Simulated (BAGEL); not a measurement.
# CH4ClGeO (SMILES [CH3][Ge]([OH])[Cl]) at UHF/6-31G(d) (density fitting with cc-pvqz-jkfit, spherical functions)

What is the vertical ionisation energy of CH4ClGeO at UHF/6-31G* (density fitting with cc-pvqz-jkfit, spherical functions)? 

The calculation is run with BAGEL 1.2.2.

2 further runs of the same task are left out: 1 that didn't finish, 1 set aside as unsound or not needed.

### Step 1. Starting point

CH4ClGeO has 8 atoms, charge 0, and is taken as a doublet. As SMILES, `[CH3][Ge]([OH])[Cl]`. Geometry: relaxed at PBE0-D4/def2-TZVP. This is one conformer, not always the lowest.

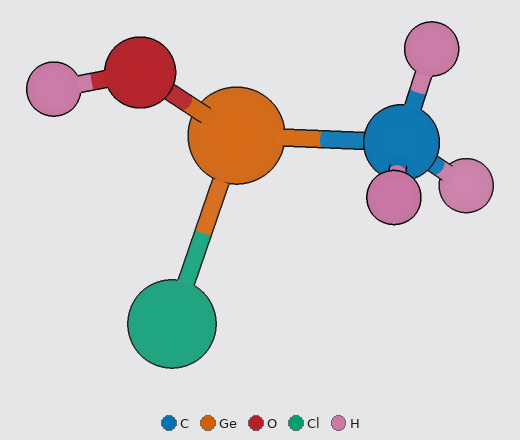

The structure, seen from a chosen angle (carbon blue, germanium orange, oxygen red, chlorine teal, hydrogen pink).

### Step 2. A single-point energy at UHF/6-31G(d) (density fitting with cc-pvqz-jkfit, spherical functions)

The input, hf.json:

```json
{ "bagel": [

{
  "title": "molecule",
  "basis": "6-31gs.json",
  "df_basis": "cc-pvqz-jkfit",
  "angstrom": "true",
  "geometry": [
    { "atom": "C", "xyz": [       0.070000,       1.235100,      -0.045900 ] },
    { "atom": "Ge", "xyz": [      -0.661500,      -0.553500,       0.272700 ] },
    { "atom": "O", "xyz": [       0.714600,      -1.504600,       0.880000 ] },
    { "atom": "Cl", "xyz": [      -1.247100,      -1.432100,      -1.639400 ] },
    { "atom": "H", "xyz": [       0.419500,       1.652400,       0.898100 ] },
    { "atom": "H", "xyz": [       0.906900,       1.122600,      -0.737600 ] },
    { "atom": "H", "xyz": [      -0.694800,       1.876200,      -0.480900 ] },
    { "atom": "H", "xyz": [       0.584600,      -2.453200,       0.797100 ] }
  ]
},

{ "title": "uhf", "nopen": 1 },

{ "title": "print", "file": "orbitals.molden", "orbitals": "true" }

]}
```

The basis set 6-31G* is read from a file made from the Basis Set Exchange's data (not shown).

On the command line:

```console
$ BAGEL_NUM_THREADS=1 BAGEL hf.json > hf.out
```

The log of the run:

```text
* using 1 threads per process

  ===============================================================
  ===============================================================

  *** Geometry ***

  { "atom" : "C", "xyz" : [      0.132281,      2.334001,     -0.086738 ] },
  { "atom" : "Ge", "xyz" : [     -1.250054,     -1.045963,      0.515328 ] },
  { "atom" : "O", "xyz" : [      1.350398,     -2.843282,      1.662959 ] },
  { "atom" : "Cl", "xyz" : [     -2.356677,     -2.706277,     -3.098017 ] },
  { "atom" : "H", "xyz" : [      0.792740,      3.122583,      1.697163 ] },
  { "atom" : "H", "xyz" : [      1.713793,      2.121407,     -1.393862 ] },
  { "atom" : "H", "xyz" : [     -1.312982,      3.545504,     -0.908769 ] },
  { "atom" : "H", "xyz" : [      1.104734,     -4.635876,      1.506301 ] },

  Number of auxiliary basis functions:      782

  Since a DF basis is specified, we compute 2- and 3-index integrals:
    o Being stored without compression. Storage requirement is 0.046 GB

  Number of basis functions:       86
  Number of electrons      :       67

    * METHOD: MOLECULE                             0.90

  *** Open-shell HF ***

  === Nuclear Repulsion ===
   363.2857536708

      * DIIS with orbital gradients will be used.

  === UHF iteration (6-31gs.json) ===
      0      -2649.42891091          0.03591635           0.42
      1      -2649.56171601          0.02583277           0.38
      2      -2649.61204169          0.01831780           0.40
      3      -2649.65724467          0.00106766           0.43
      4      -2649.65809191          0.00047685           0.41
      5      -2649.65828767          0.00016863           0.40
      6      -2649.65834366          0.00006490           0.43
      7      -2649.65835647          0.00003212           0.41
      8      -2649.65836007          0.00001414           0.44
      9      -2649.65836121          0.00000619           0.40
     10      -2649.65836143          0.00000306           0.40
     11      -2649.65836149          0.00000128           0.39
     12      -2649.65836151          0.00000063           0.46
     13      -2649.65836151          0.00000027           0.63
     14      -2649.65836151          0.00000013           0.54
     15      -2649.65836151          0.00000007           0.54
     16      -2649.65836151          0.00000004           0.54
     17      -2649.65836151          0.00000002           0.54
     18      -2649.65836151          0.00000001           0.55
     19      -2649.65836151          0.00000001           0.55
    * SCF iteration converged.

    * S^2 (UHF) is 0.7571

    * Permanent dipole moment:
           (    0.125184,    -0.405430,    -0.601451) a.u.

    * METHOD: UHF                                  9.66

    * METHOD: PRINT                                0.02

  ===============================================================
```

Wall time 11 s (1 thread of Intel Xeon Platinum 8488C (Sapphire Rapids), shared host); peak memory 0.2 GiB.

### Step 3. The singlet cation

The input, hf.json:

```json
{ "bagel": [

{
  "title": "molecule",
  "basis": "6-31gs.json",
  "df_basis": "cc-pvqz-jkfit",
  "angstrom": true,
  "geometry": [
    { "atom": "C", "xyz": [    0.070000,    1.235100,   -0.045900 ] },
    { "atom": "Ge", "xyz": [   -0.661500,   -0.553500,    0.272700 ] },
    { "atom": "O", "xyz": [    0.714600,   -1.504600,    0.880000 ] },
    { "atom": "Cl", "xyz": [   -1.247100,   -1.432100,   -1.639400 ] },
    { "atom": "H", "xyz": [    0.419500,    1.652400,    0.898100 ] },
    { "atom": "H", "xyz": [    0.906900,    1.122600,   -0.737600 ] },
    { "atom": "H", "xyz": [   -0.694800,    1.876200,   -0.480900 ] },
    { "atom": "H", "xyz": [    0.584600,   -2.453200,    0.797100 ] }
  ]
},
{ "title": "hf", "charge": 1 },
{ "title": "print", "file": "orbitals.molden", "orbitals": true }

]}
```

The basis set 6-31G* is read from a file made from the Basis Set Exchange's data (not shown).

On the command line:

```console
$ BAGEL_NUM_THREADS=1 BAGEL hf.json > hf.out
```

The log of the run:

```text
* using 1 threads per process

  ===============================================================
  ===============================================================

  *** Geometry ***

  { "atom" : "C", "xyz" : [      0.132281,      2.334001,     -0.086738 ] },
  { "atom" : "Ge", "xyz" : [     -1.250054,     -1.045963,      0.515328 ] },
  { "atom" : "O", "xyz" : [      1.350398,     -2.843282,      1.662959 ] },
  { "atom" : "Cl", "xyz" : [     -2.356677,     -2.706277,     -3.098017 ] },
  { "atom" : "H", "xyz" : [      0.792740,      3.122583,      1.697163 ] },
  { "atom" : "H", "xyz" : [      1.713793,      2.121407,     -1.393862 ] },
  { "atom" : "H", "xyz" : [     -1.312982,      3.545504,     -0.908769 ] },
  { "atom" : "H", "xyz" : [      1.104734,     -4.635876,      1.506301 ] },

  Number of auxiliary basis functions:      782

  Since a DF basis is specified, we compute 2- and 3-index integrals:
    o Being stored without compression. Storage requirement is 0.046 GB

  Number of basis functions:       86
  Number of electrons      :       67

    * METHOD: MOLECULE                             0.94

  *** RHF ***

  === Nuclear Repulsion ===
   363.2857536708

      * DIIS with orbital gradients will be used.

  === RHF iteration (6-31gs.json) ===
      0      -2649.12019515          0.01854381           0.21
      1      -2649.22201777          0.01572738           0.24
      2      -2649.34659199          0.00163374           0.23
      3      -2649.34885685          0.00056085           0.24
      4      -2649.34919499          0.00014213           0.22
      5      -2649.34922193          0.00005753           0.22
      6      -2649.34922574          0.00002460           0.23
      7      -2649.34922700          0.00000836           0.20
      8      -2649.34922714          0.00000502           0.19
      9      -2649.34922717          0.00000218           0.20
     10      -2649.34922718          0.00000067           0.19
     11      -2649.34922718          0.00000035           0.19
     12      -2649.34922718          0.00000014           0.21
     13      -2649.34922718          0.00000007           0.20
     14      -2649.34922718          0.00000003           0.19
     15      -2649.34922718          0.00000002           0.24
     16      -2649.34922718          0.00000001           0.19
    * SCF iteration converged.

    * Permanent dipole moment:
           (    0.428542,    -0.702630,    -0.998064) a.u.

    * METHOD: HF                                   4.09

    * METHOD: PRINT                                0.01

  ===============================================================
```

Run time: 5.4 s. Hardware: 1 thread of Intel Xeon Platinum 8488C (Sapphire Rapids), shared host; peak memory 0.2 GiB.

### Step 4. Summary of results

At UHF/6-31G* (density fitting with cc-pvqz-jkfit, spherical functions):

| quantity | value |
| --- | --- |
| doublet CH4ClGeO: total energy | -2649.65836 Eh |
| doublet CH4ClGeO: dipole moment | 1.87 D |
| doublet CH4ClGeO: ⟨S²⟩ | 0.757 |
| singlet cation: total energy | -2649.34923 Eh |
| singlet cation: HOMO energy | -17.92 eV |
| singlet cation: LUMO energy | -7.40 eV |
| singlet cation: HOMO–LUMO gap | 10.52 eV |
| vertical ionisation energy (to the singlet cation) | 8.412 eV |

**Reading.** The vertical ionisation energy comes to 8.41 eV (194 kcal/mol). Only the singlet of the ionised species was computed; a triplet could lie lower.
